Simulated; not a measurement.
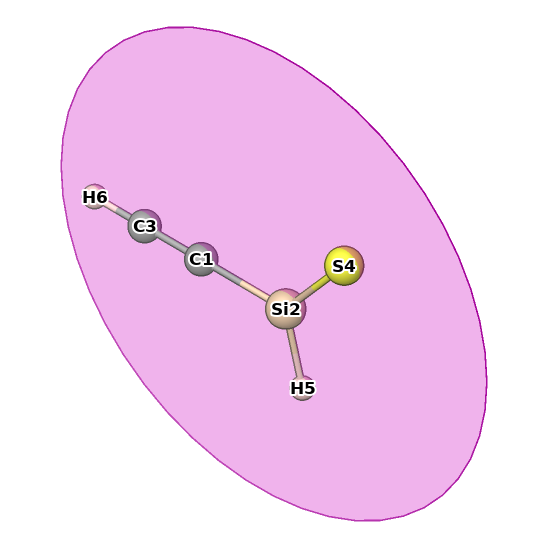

A disc through the centre of mass is drawn in. Depth is shown by fading: the farther an atom, the more it takes the colour of the background. The geometry was computed by an optimisation with PBE0-D4/def2-TZVP. No frequency run is at hand to confirm it as a minimum.

**Is the plane of the disc a mirror plane of the structure?**

Yes. The reflection leaves C1, Si2, C3, S4, H5, H6 in place. The point group is Cs.

The PBE0-D4/def2-TZVP run behind this (6 atoms in its input) took 21 s (wall time) on 2 threads of Arm Neoverse V2. The host was shared, and the program was a development build.
